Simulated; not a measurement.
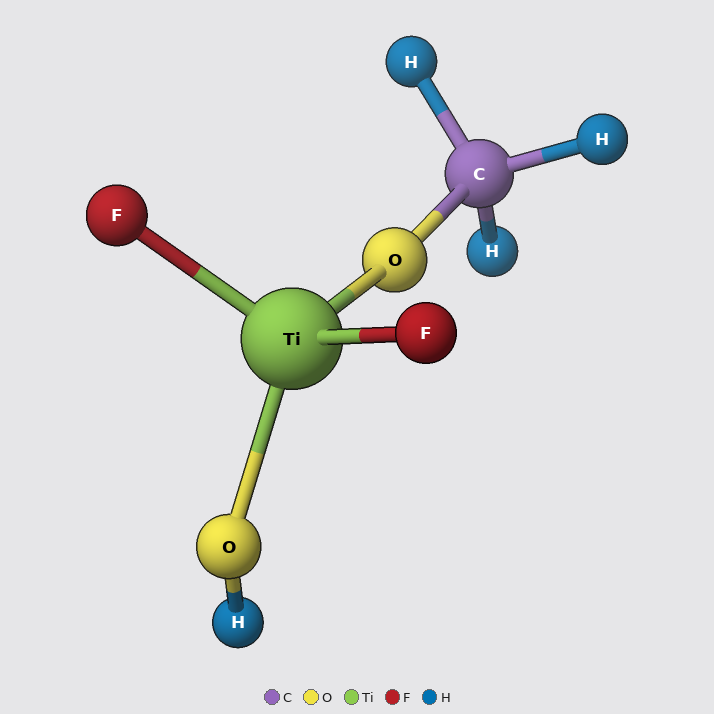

The species is neutral and a spin singlet. The computed structure is the end point of a PBE0-D4/def2-TZVP optimisation. No frequency run is at hand to confirm it as a minimum. Program: an electronic-structure code.

Tabulate dipole (D) at these levels: B3LYP-D4/def2-TZVPP; PBE-D4/def2-TZVPP; PBE0-D4/def2-TZVP; r2SCAN-D4/def2-TZVPP; ωB97M-V/def2-TZVPP.

| level | dipole (D) |
| --- | --- |
| B3LYP-D4/def2-TZVPP | 4.21 |
| PBE-D4/def2-TZVPP | 4.10 |
| PBE0-D4/def2-TZVP | 4.28 |
| r2SCAN-D4/def2-TZVPP | 4.15 |
| ωB97M-V/def2-TZVPP | 4.11 |

Time and hardware: 5 timed runs behind this took 2.8 to 40 s of wall time each (median 3 s), on one NVIDIA H100 GPU, with 2 threads of AMD EPYC 7R13. Shared hosts and GPUs; development build.
